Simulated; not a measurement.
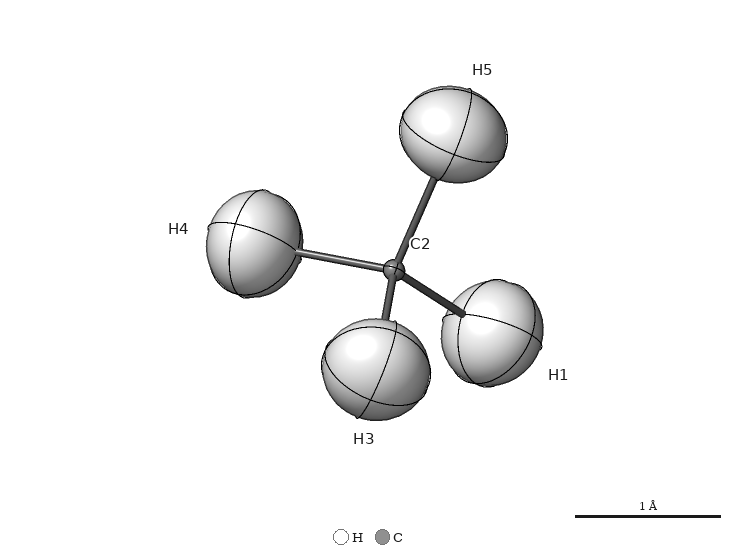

Displacement ellipsoids at the 50 % level, enlarged 3 times, from the internal vibrations of the free molecule (harmonic, no overall translation or rotation; no half-axis is drawn under 0.075 Å). Vibrations computed with RKS PBE0-D4/def2-TZVP. Temperature: 0 K (zero-point motion alone).

Give the displacement parameters, one line for each set of equivalent atoms.

```json
{"atom": "H1, H3, H4, H5", "U_eq (Å²)": "0.0061", "rms amplitudes (Å)": "0.071, 0.081, 0.081"}
{"atom": "C2", "U_eq (Å²)": "0.00021", "rms amplitudes (Å)": "0.014, 0.014, 0.014"}
```

The PBE0-D4/def2-TZVP vibrational analysis behind this (5 atoms in its input) needed 1.4 s of wall time on 4 threads of Arm Neoverse V1. The host was shared, and the program was a development build.
